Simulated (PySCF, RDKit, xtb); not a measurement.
# CaCP: from the formula to a structure

Only the formula CaCP is given (odd number of electrons). Aim: find the structure of lowest free energy at 298.15 K, then its properties.

Plan: many cheap relaxations first (GFN2-xTB), then density-functional screening, relaxation at PBE0-D4/def2-SVP, vibrations and a final energy. The numbers are computed, not measured.

11 further runs of the same task are left out: 1 for a faulty analytic Hessian, 10 set aside as unsound or not needed.

### 1 Candidates

A program enumerates the bonding patterns with one Lewis structure each (two rings at most, one unusual centre or charged pair), with their diastereomers. O–O, O–halogen and N–halogen bonds and N–N–N chains are not drawn. That gives 3 candidates.

| label | SMILES | spin |
| --- | --- | --- |
| c016 | [C]1=[P][Ca]1 | doublet |
| c337 | P#[C][Ca] | doublet |
| c391 | [C-]#[P+][Ca] | doublet |

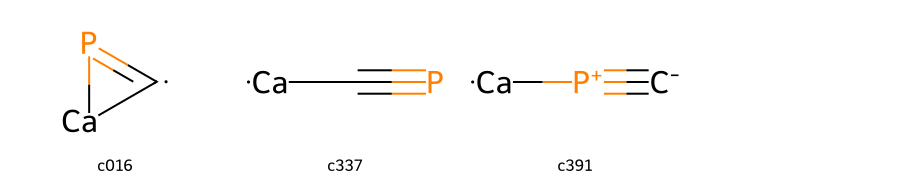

Structural formulas of the candidates.

Candidates are built by distance geometry, with a force field where one applies, in up to four conformers (letters a to d). 2 starts with atoms placed at random are added, to find patterns that the rules miss.

### 2 Search with GFN2-xTB

All 8 starts are relaxed the same way. One of them, c337a (enumerated, embedded by distance geometry and UFF), in full:

The input, start.xyz:

```xyz
3
c337a
C     -2.699117     0.037770     1.165888
Ca    -2.863261    -1.243822    -1.313891
P     -2.566575     0.743331     2.548910
```

Launch:

```
$ xtb start.xyz --gfn 2 --opt --uhf 1
```

The program printed, cut to the lines that bear on the results:

```text
* xtb version 6.7.1
[...]
          :  # basis functions                  24          :
[...]
          :  # electrons                        11          :
[...]
          :  Hamiltonian                  GFN2-xTB          :
[...]
          :  net charge                          0          :
          :  unpaired electrons                  1          :
[...]
   *** convergence criteria satisfied after 36 iterations ***
[...]
   *** GEOMETRY OPTIMIZATION CONVERGED AFTER 25 ITERATIONS ***
[...]
   *** convergence criteria satisfied after 3 iterations ***
[...]
         ::                     SUMMARY                     ::
         :::::::::::::::::::::::::::::::::::::::::::::::::::::
         :: total energy              -4.989306998166 Eh    ::
         :: gradient norm              0.000109170033 Eh/a0 ::
         :: HOMO-LUMO gap              1.658555813839 eV    ::
         ::.................................................::
         :: SCC energy                -5.047359436840 Eh    ::
         :: -> isotropic ES            0.021168289270 Eh    ::
         :: -> anisotropic ES          0.008018653005 Eh    ::
         :: -> anisotropic XC          0.004497658038 Eh    ::
         :: -> dispersion             -0.001774318132 Eh    ::
         :: repulsion energy           0.058052438674 Eh    ::
         :: add. restraining           0.000000000000 Eh    ::
         :: total charge              -0.000000000000 e     ::
         :::::::::::::::::::::::::::::::::::::::::::::::::::::
[...]
         6        1.0000           -0.2748414              -7.4788 (HOMO)
         7                         -0.2138906              -5.8203 (LUMO)
[...]
     #   Z          covCN         q      C6AA      α(0)
     1   6 C        1.695    -0.222    38.080     9.996
     2  20 Ca       1.527     0.451   222.624    39.550
     3  15 P        1.689    -0.229   191.813    26.140
[...]
     #   Z sym  total        # sym  WBO       # sym  WBO       # sym  WBO
 ---------------------------------------------------------------------------
     1   6 C    3.373 --     3 P    2.755     2 Ca   0.618
     2  20 Ca   1.077 --     1 C    0.618     3 P    0.459
     3  15 P    3.214 --     1 C    2.755     2 Ca   0.459
 ---------------------------------------------------------------------------
[...]
molecular dipole:
                 x           y           z       tot (Debye)
 q only:        0.199      -1.060      -1.909
   full:        0.595      -1.135      -1.883       5.789
molecular quadrupole (traceless):
[...]
          | TOTAL ENERGY               -4.989306998166 Eh   |
          | GRADIENT NORM               0.000109170033 Eh/α |
          | HOMO-LUMO GAP               1.658555813839 eV   |
           -------------------------------------------------
[...]
```

### 3 What the search left

8 of the 8 relaxations converged; 7 ended on a minimum already found. 1 distinct structure remains:

| label | start | SMILES after | spin | energy (kcal/mol) | note |
| --- | --- | --- | --- | --- | --- |
| c337a | drawn and random | [C]1=[P][Ca]1 | doublet | 0.0 | bonds changed |

GFN2-xTB has no spin polarisation, so it can't rank spin states and is rough for open shells.

### 4 Second filter: single points

A choice of the minima (the low ones first, few conformers of a pattern, up to a cap) and the lowest that fell apart get a single point at r2SCAN-D4/def2-SVP on the tight-binding geometry, and one at HF/STO-3G for comparison. The first, c337a:

The input, calc.py:

```python
from pyscf import gto, dft

mol = gto.M(
    atom='C -3.441467 0.167599 1.096457; Ca -2.547443 -0.982805 -0.689546; P -2.140043 0.352485 1.993996',
    basis='def2-svp',
    max_memory=3720,
    verbose=3,
    charge=0,
    spin=1,
)

ks = dft.UKS(mol)
ks.xc = 'r2scan'
ks = ks.density_fit(auxbasis='def2-universal-jkfit')
ks.disp = 'd4'
ks.conv_tol = 1e-09
ks.max_cycle = 100
ks.grids.level = 3
ks.kernel()
if not ks.converged:
    ks = ks.newton().run(ks.mo_coeff, ks.mo_occ)
for _ in range(3):
    mo, _, stable, _ = ks.stability(return_status=True)
    if stable:
        break
    ks.kernel(ks.make_rdm1(mo, ks.mo_occ))

e_final = ks.e_tot
print(f'total energy: {e_final:.8f} hartree')
```

Launch:

```
$ OMP_NUM_THREADS=2 python calc.py
```

The program printed:

```text
WARN: HOMO -0.148451776122707 >= LUMO -0.148451776122709

converged SCF energy = -1056.65959720248  <S^2> = 0.75148057  2S+1 = 2.00148
<class 'pyscf.df.df_jk.DFUKS'> wavefunction is stable in the internal stability analysis
total energy: -1056.65959720 hartree
```

It took 46 s on 2 threads of Intel Xeon at 2.50GHz (Skylake/Cascade Lake), shared host; peak memory 0.34 GiB.

Relative energies in kcal/mol, each column from its lowest structure that stays in one piece:

| label | SMILES | spin | GFN2-xTB | HF/STO-3G | r2SCAN-D4/def2-SVP |
| --- | --- | --- | --- | --- | --- |
| c337a | [C]1=[P][Ca]1 | doublet | 0.0 | 0.0 | 0.0 |

### 5 A second chance for lost patterns

Some ordinary bonding patterns rearranged or fell apart under GFN2-xTB. Their starts are relaxed at r2SCAN-D4/def2-SVP instead (label ending in r). The first, c337ar:

The input, mol.xyz:

```xyz
3
CCaP
C     -2.699117     0.037770     1.165888
Ca    -2.863261    -1.243822    -1.313891
P     -2.566575     0.743331     2.548910
```

The input, job.py:

```python
from pyscf import gto, dft
from pyscf.geomopt.geometric_solver import kernel as optimise

mol = gto.Mole()
mol.atom = 'mol.xyz'
mol.verbose = 3
mol.charge = 0
mol.spin = 1
mol.basis = 'def2-svp'
mol.max_memory = 3720
mol.build()

mf = dft.UKS(mol, xc='r2scan')
mf = mf.density_fit(auxbasis='def2-universal-jkfit')
mf.disp = 'd4'
mf.max_cycle = 100
mf.grids.level = 3
mf.conv_tol = 1e-09
converged, mol_eq = optimise(mf, maxsteps=120, convergence_set='GAU')
print('converged:', converged)
print(mol_eq.tostring())

mf.reset(mol_eq)
mol = mol_eq
mf.kernel()
if not mf.converged:
    mf = mf.newton().run(mf.mo_coeff, mf.mo_occ)
energy = mf.e_tot
print('E = %.10f Eh' % energy)
```

Launch:

```
$ OMP_NUM_THREADS=2 python job.py
```

The program printed:

```text
#|     Arguments passed to driver run_optimizer():      |#
convergence_set           GAU
maxiter                   120
----------------------------------------------------------
Custom engine selected.
Bonds will be generated from interatomic distances less than 1.20 times sum of covalent radii
9 internal coordinates being used (instead of 9 Cartesians)
Internal coordinate system (atoms numbered from 1):
Distance 1-2
Distance 1-3
LinearAngleX 2-1-3
LinearAngleY 2-1-3
Translation-X 1-3
Translation-Y 1-3
Translation-Z 1-3
Rotation-A 1-3
Rotation-B 1-3
Rotation-C 1-3
> ===== Optimization Info: ====
> Job type: Energy minimization
> Maximum number of optimization cycles: 120
> Initial / maximum trust radius (Angstrom): 0.100 / 0.300
> Convergence Criteria:
> Will converge when all 5 criteria are reached:
>  |Delta-E| < 1.00e-06
>  RMS-Grad  < 3.00e-04
>  Max-Grad  < 4.50e-04
>  RMS-Disp  < 1.20e-03
>  Max-Disp  < 1.80e-03
> === End Optimization Info ===

Geometry optimization cycle 1
Cartesian coordinates (Angstrom)
 Atom        New coordinates             dX        dY        dZ
   C  -2.699117   0.037770   1.165888    0.000000  0.000000  0.000000
  Ca  -2.863261  -1.243822  -1.313891    0.000000  0.000000  0.000000
   P  -2.566575   0.743331   2.548910    0.000000 -0.000000  0.000000

WARN: Mole.unit (angstrom) is changed to Bohr

WARN: HOMO -0.126355908184009 >= LUMO -0.126355908184013

converged SCF energy = -1056.64748053708  <S^2> = 0.75099188  2S+1 = 2.0009916
--------------- DFUKS_Scanner gradients ---------------
         x                y                z
0 C     0.0035723052     0.0253591904     0.0492314086
1 Ca    -0.0019818737    -0.0160641364    -0.0310537348
2 P    -0.0014317590    -0.0088091524    -0.0171390521
----------------------------------------------
cycle 1: E = -1056.64748054  dE = -1056.65  norm(grad) = 0.0684054
Step    0 : Gradient = 3.949e-02/5.549e-02 (rms/max) Energy = -1056.6474805371
Hessian Eigenvalues: 3.25668e-02 5.00000e-02 5.00000e-02 ... 2.47051e-01 2.50000e-01 6.02207e-01

Geometry optimization cycle 2
Cartesian coordinates (Angstrom)
 Atom        New coordinates             dX        dY        dZ
   C  -2.703836  -0.000033   1.092439   -0.004719 -0.037803 -0.073449
  Ca  -2.854958  -1.183430  -1.196755    0.008303  0.060392  0.117136
   P  -2.572566   0.713371   2.489468   -0.005991 -0.029960 -0.059442
converged SCF energy = -1056.66109886489  <S^2> = 0.75068146  2S+1 = 2.0006813
--------------- DFUKS_Scanner gradients ---------------
         x                y                z
0 C     0.0016393709     0.0138049378     0.0266502666
1 Ca    -0.0015254674    -0.0125220728    -0.0241867964
2 P     0.0000576928    -0.0008022181    -0.0014384705
----------------------------------------------
cycle 2: E = -1056.66109886  dE = -0.0136183  norm(grad) = 0.0406245
Step    1 : Displace = 9.772e-02/1.379e-01 (rms/max) Trust = 1.000e-01 (=) Grad = 2.345e-02/3.006e-02 (rms/max) E (change) = -1056.6610988649 (-1.362e-02) Quality = 1.133
Hessian Eigenvalues: 1.92787e-02 4.99919e-02 5.00000e-02 ... 2.47051e-01 2.49976e-01 6.32208e-01

Geometry optimization cycle 3
Cartesian coordinates (Angstrom)
 Atom        New coordinates             dX        dY        dZ
   C  -2.710211  -0.052044   0.991588   -0.006375 -0.052011 -0.100851
  Ca  -2.843560  -1.097581  -1.030519    0.011398  0.085849  0.166236
   P  -2.583299   0.664047   2.391087   -0.010733 -0.049324 -0.098381
converged SCF energy = -1056.66904095809  <S^2> = 0.7505203  2S+1 = 2.0005202
--------------- DFUKS_Scanner gradients ---------------
         x                y                z
0 C    -0.0005529087    -0.0034360786    -0.0067098958
1 Ca     0.0005049567     0.0035142582     0.0068274783
2 P     0.0002220301     0.0003913554     0.0008694038
----------------------------------------------
cycle 3: E = -1056.66904096  dE = -0.00794209  norm(grad) = 0.0108311
Step    2 : Displace = 1.412e-01/1.997e-01 (rms/max) Trust = 1.414e-01 (+) Grad = 6.253e-03/7.695e-03 (rms/max) E (change) = -1056.6690409581 (-7.942e-03) Quality = 0.628
Hessian Eigenvalues: 4.95862e-02 5.00000e-02 5.00000e-02 ... 2.47051e-01 2.49964e-01 6.31997e-01

[... 6 lines left out ...]
converged SCF energy = -1056.66918932933  <S^2> = 0.75053664  2S+1 = 2.0005366
[... 50 lines left out ...]
converged SCF energy = -1056.66928390216  <S^2> = 0.75052945  2S+1 = 2.0005294
[... 50 lines left out ...]
converged SCF energy = -1056.6692855084  <S^2> = 0.75052979  2S+1 = 2.0005297
[... 50 lines left out ...]
converged SCF energy = -1056.66928574273  <S^2> = 0.75052998  2S+1 = 2.0005299
[... 50 lines left out ...]
converged SCF energy = -1056.66928588617  <S^2> = 0.75053015  2S+1 = 2.0005301
[... 50 lines left out ...]
converged SCF energy = -1056.66928596142  <S^2> = 0.7505303  2S+1 = 2.0005302
[... 50 lines left out ...]
converged SCF energy = -1056.66928599578  <S^2> = 0.75053044  2S+1 = 2.0005304
[... 50 lines left out ...]
converged SCF energy = -1056.66928601606  <S^2> = 0.75053055  2S+1 = 2.0005305
[... 50 lines left out ...]
converged SCF energy = -1056.66928604317  <S^2> = 0.75053064  2S+1 = 2.0005306
[... 50 lines left out ...]
converged SCF energy = -1056.66928608923  <S^2> = 0.75053071  2S+1 = 2.0005306
[... 50 lines left out ...]
converged SCF energy = -1056.66928615843  <S^2> = 0.75053077  2S+1 = 2.0005307
[... 50 lines left out ...]
converged SCF energy = -1056.66928624977  <S^2> = 0.75053081  2S+1 = 2.0005307
[... 50 lines left out ...]
converged SCF energy = -1056.6692863568  <S^2> = 0.75053083  2S+1 = 2.0005308
[... 50 lines left out ...]
converged SCF energy = -1056.6692864887  <S^2> = 0.75053085  2S+1 = 2.0005308
[... 50 lines left out ...]
converged SCF energy = -1056.66928661725  <S^2> = 0.75053087  2S+1 = 2.0005308
[... 50 lines left out ...]
converged SCF energy = -1056.66928675595  <S^2> = 0.75053088  2S+1 = 2.0005308
[... 50 lines left out ...]
converged SCF energy = -1056.66928690046  <S^2> = 0.75053089  2S+1 = 2.0005308
[... 50 lines left out ...]
converged SCF energy = -1056.66928704281  <S^2> = 0.75053089  2S+1 = 2.0005308
[... 50 lines left out ...]
converged SCF energy = -1056.66928718941  <S^2> = 0.7505309  2S+1 = 2.0005308
[... 50 lines left out ...]
converged SCF energy = -1056.66928733508  <S^2> = 0.7505309  2S+1 = 2.0005308
[... 50 lines left out ...]
converged SCF energy = -1056.6692874867  <S^2> = 0.7505309  2S+1 = 2.0005308
[... 50 lines left out ...]
converged SCF energy = -1056.66928762713  <S^2> = 0.7505309  2S+1 = 2.0005308
[... 50 lines left out ...]
converged SCF energy = -1056.6692877774  <S^2> = 0.75053091  2S+1 = 2.0005308
[... 50 lines left out ...]
converged SCF energy = -1056.66928792683  <S^2> = 0.75053091  2S+1 = 2.0005308
[... 50 lines left out ...]
converged SCF energy = -1056.66928808541  <S^2> = 0.75053091  2S+1 = 2.0005308
[... 10 lines left out ...]
Geometry optimization cycle 77
Cartesian coordinates (Angstrom)
 Atom        New coordinates             dX        dY        dZ
   C  -2.719129  -0.108417   0.882510   -0.000259 -0.001245 -0.002360
  Ca  -2.858627  -1.171027  -1.176233   -0.000232 -0.001197 -0.002388
   P  -2.622873   0.614051   2.280324   -0.000699 -0.001221 -0.002342
converged SCF energy = -1056.66928814324  <S^2> = 0.75053091  2S+1 = 2.0005308
--------------- DFUKS_Scanner gradients ---------------
         x                y                z
0 C     0.0000295459     0.0001665211     0.0003138251
1 Ca     0.0000300956     0.0001596833     0.0003203760
2 P     0.0000992181     0.0001629903     0.0003122683
----------------------------------------------
cycle 77: E = -1056.66928814  dE = -5.78302e-08  norm(grad) = 0.000624544
Step   76 : Displace = 9.895e-05/1.391e-04 (rms/max) Trust = 1.000e-04 (=) Grad = 3.606e-04/3.660e-04 (rms/max) E (change) = -1056.6692881432 (-5.783e-08) Quality = 0.010
Hessian Eigenvalues: 7.68942e-05 4.55156e-02 5.00096e-02 ... 2.54859e-01 5.11651e-01 7.20061e-01

Geometry optimization cycle 78
Cartesian coordinates (Angstrom)
 Atom        New coordinates             dX        dY        dZ
   C  -2.719453  -0.109904   0.879689   -0.000324 -0.001486 -0.002821
  Ca  -2.858898  -1.172458  -1.179084   -0.000271 -0.001431 -0.002851
   P  -2.623700   0.612589   2.277525   -0.000828 -0.001462 -0.002800
converged SCF energy = -1056.66928821101  <S^2> = 0.75053091  2S+1 = 2.0005308
--------------- DFUKS_Scanner gradients ---------------
         x                y                z
0 C     0.0000303444     0.0001660173     0.0003127759
1 Ca     0.0000298669     0.0001600002     0.0003211913
2 P     0.0000985103     0.0001635976     0.0003120836
----------------------------------------------
cycle 78: E = -1056.66928821  dE = -6.77744e-08  norm(grad) = 0.000624365
Step   77 : Displace = 9.738e-05/1.369e-04 (rms/max) Trust = 1.000e-04 (=) Grad = 3.605e-04/3.659e-04 (rms/max) E (change) = -1056.6692882110 (-6.777e-08) Quality = 0.010
Hessian Eigenvalues: 4.76446e-05 4.56366e-02 5.00114e-02 ... 2.54910e-01 5.11740e-01 7.20146e-01

Geometry optimization cycle 79
Cartesian coordinates (Angstrom)
 Atom        New coordinates             dX        dY        dZ
   C  -2.719969  -0.112258   0.875226   -0.000516 -0.002355 -0.004463
  Ca  -2.859327  -1.174722  -1.183600   -0.000429 -0.002263 -0.004516
   P  -2.625004   0.610265   2.273099   -0.001304 -0.002324 -0.004425
converged SCF energy = -1056.66928831324  <S^2> = 0.75053091  2S+1 = 2.0005308
--------------- DFUKS_Scanner gradients ---------------
         x                y                z
0 C     0.0000339317     0.0001656449     0.0003130916
1 Ca     0.0000283001     0.0001600713     0.0003206959
2 P     0.0000963420     0.0001646014     0.0003115276
----------------------------------------------
cycle 79: E = -1056.66928831  dE = -1.02227e-07  norm(grad) = 0.000623947
Step   78 : Displace = 9.398e-05/1.321e-04 (rms/max) Trust = 1.000e-04 (=) Grad = 3.602e-04/3.653e-04 (rms/max) E (change) = -1056.6692883132 (-1.022e-07) Quality = 0.010
Hessian Eigenvalues: 6.51543e-05 4.56436e-02 5.00135e-02 ... 2.55352e-01 5.12476e-01 7.20098e-01

Geometry optimization cycle 80
Cartesian coordinates (Angstrom)
 Atom        New coordinates             dX        dY        dZ
   C  -2.720900  -0.116316   0.867526   -0.000930 -0.004058 -0.007700
  Ca  -2.860052  -1.178626  -1.191381   -0.000725 -0.003904 -0.007781
   P  -2.627232   0.606246   2.265465   -0.002228 -0.004019 -0.007635
converged SCF energy = -1056.66928848629  <S^2> = 0.7505309  2S+1 = 2.0005308
--------------- DFUKS_Scanner gradients ---------------
         x                y                z
0 C     0.0000381678     0.0001655465     0.0003136900
1 Ca     0.0000266577     0.0001605403     0.0003212889
2 P     0.0000934961     0.0001653245     0.0003091713
----------------------------------------------
cycle 80: E = -1056.66928849  dE = -1.73055e-07  norm(grad) = 0.000623406
Step   79 : Displace = 9.947e-05/1.396e-04 (rms/max) Trust = 1.000e-04 (=) Grad = 3.599e-04/3.629e-04 (rms/max) E (change) = -1056.6692884863 (-1.731e-07) Quality = 0.010
Poor-quality step dominated by net translation/rotation detected; will project out net forces and torques past this point.
Hessian Eigenvalues: 5.37986e-05 4.56461e-02 5.00135e-02 ... 2.55525e-01 5.13493e-01 7.20035e-01

Geometry optimization cycle 81
Cartesian coordinates (Angstrom)
 Atom        New coordinates             dX        dY        dZ
   C  -2.721371  -0.118285   0.863792   -0.000472 -0.001969 -0.003734
  Ca  -2.860397  -1.180519  -1.195155   -0.000345 -0.001894 -0.003774
   P  -2.628297   0.604285   2.261767   -0.001066 -0.001961 -0.003698
converged SCF energy = -1056.66928856671  <S^2> = 0.7505309  2S+1 = 2.0005308
--------------- DFUKS_Scanner gradients ---------------
         x                y                z
0 C     0.0000398227     0.0001633684     0.0003098253
1 Ca     0.0000259982     0.0001617284     0.0003234306
2 P     0.0000923896     0.0001668286     0.0003104076
----------------------------------------------
cycle 81: E = -1056.66928857  dE = -8.04184e-08  norm(grad) = 0.000623239
Step   80 : Displace = 1.067e-04/1.500e-04 (rms/max) Trust = 1.000e-04 (=) Grad = 1.400e-05/1.864e-05 (rms/max) E (change) = -1056.6692885667 (-8.042e-08) Quality = 0.009
Hessian Eigenvalues: 5.37986e-05 4.56461e-02 5.00135e-02 ... 2.55525e-01 5.13493e-01 7.20035e-01
Converged! =D

converged: True
C          -2.72137106       -0.11828534        0.86379153
Ca         -2.86039698       -1.18051948       -1.19515472
P          -2.62829736        0.60428530        2.26176709

WARN: HOMO -0.130774291612416 >= LUMO -0.130774291612417

converged SCF energy = -1056.6692885667  <S^2> = 0.75053076  2S+1 = 2.0005307
E = -1056.6692885667 Eh
```

It took 7.9 min on 2 threads of Intel Xeon at 2.50GHz (Skylake/Cascade Lake), shared host; peak memory 0.5 GiB.

Energies at r2SCAN-D4/def2-SVP after that relaxation, from the lowest structure of the screen (which was not relaxed at this level):

| label | SMILES | spin | energy (kcal/mol) |
| --- | --- | --- | --- |
| c337ar | P#[C][Ca] | doublet | -6.1 |

(Part 1 of 2 ends here.)
